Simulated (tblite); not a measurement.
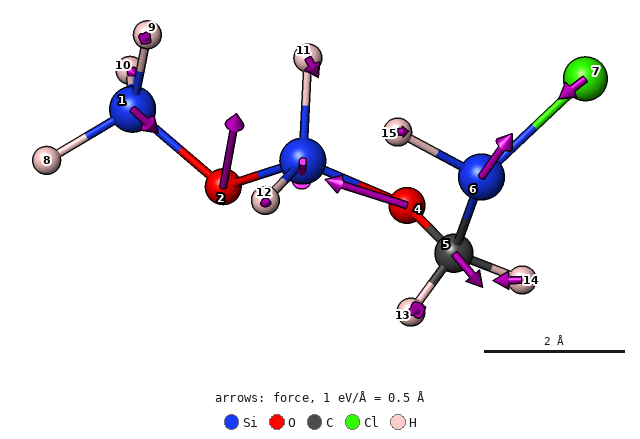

Starting geometry of CH₈ClO₂Si₃ (multiplicity 2) with the computed forces as purple arrows. A ball-and-stick model, seen at a tilt.

Theory: GFN2-xTB geometry optimisation, gas phase (tblite 0.8.0). 

Q: Is this structure relaxed? If not, where do the atoms go?

A: It isn't relaxed: the largest force vector, on an O atom, is 3.02 eV/Å. The final displacements have little in common with the starting forces (cosine between the two patterns 0.23). The atom that moves furthest after the best rigid fit is an H atom (2.20 Å). Largest moves by element: H 2.20 Å, Cl 1.58 Å, O 1.48 Å, Si 1.13 Å, C 0.21 Å. Among the contacts that change: Si–Si 3.235 → 3.767 Å, O–Si 1.731 → 1.608 Å, O–Si 1.705 → 1.621 Å, Cl–Si 2.099 → 2.015 Å. Among the angles between lasting bonds that change: Si–O–Si 111.8° → 153.2°, Si–O–C 113.2° → 128.7°, O–Si–H 110.5° → 102.9°. Among other motions, groups turn about O–Si by about 175°, O–Si by about 175°, O–Si by about 45°. After 196 geometry steps the energy has fallen by 99.3 kJ/mol. Cost: 1.5 s on 1 thread of Arm Neoverse V2, on a shared host.
